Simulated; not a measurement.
# C2H6BFN (SMILES [CH2]N(C)BF): the vertical energy of the quartet above the doublet, rung by rung

C2H6BFN has 11 atoms, charge 0, and is taken as a doublet. SMILES: `[CH2]N(C)BF`. The shape is that of a PBE0-D4/def2-TZVP optimisation. This is one conformer, not always the lowest.

Quantity: the vertical energy of the quartet above the doublet, in eV. The values are calculated.

| level | kind | program | value (eV) | less CCSD(T)/def2-SVP | CPU time (all runs) |
| --- | --- | --- | --- | --- | --- |
| UBLYP/def2-SVP | GGA | unnamed code | 7.19 | -0.49 | 44 s |
| UPBE/def2-SVP | GGA | unnamed code | 7.13 | -0.55 | 44 s |
| UPBE0/def2-SVP | global hybrid | unnamed code | 7.35 | -0.33 | 64 s |
| U-wB97X/def2-SVP | range-separated hybrid | unnamed code | 7.67 | -0.01 | 3.1 min |
| UCAM-B3LYP/def2-SVP | range-separated hybrid | unnamed code | 7.50 | -0.18 | 54 s |
| UMP2/def2-SVP | perturbation theory | unnamed code | 7.94 | +0.26 | 15 s |
| UCCSD(T)/def2-SVP | coupled cluster or CI | unnamed code | 7.68 | 0.00 | 6.4 min |
| UCCSD/def2-SVP | coupled cluster or CI | unnamed code | 7.61 | -0.07 | 4.3 min |

Differences are taken from UCCSD(T)/def2-SVP for orientation; it has basis-set and higher-order errors of its own. The values span 7.13 to 7.94 eV. CPU times are rough (shared hosts): they show what a rung costs within a factor of a few.

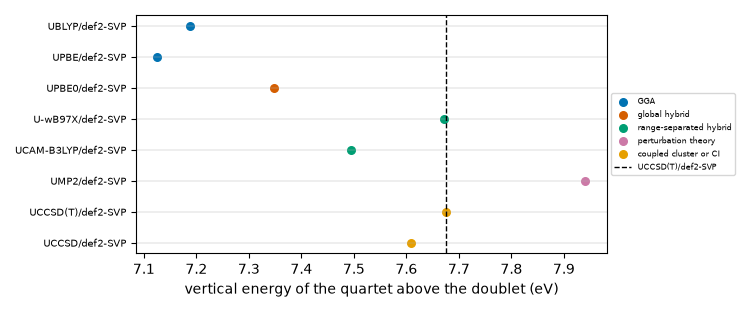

The values of the table, level by level.
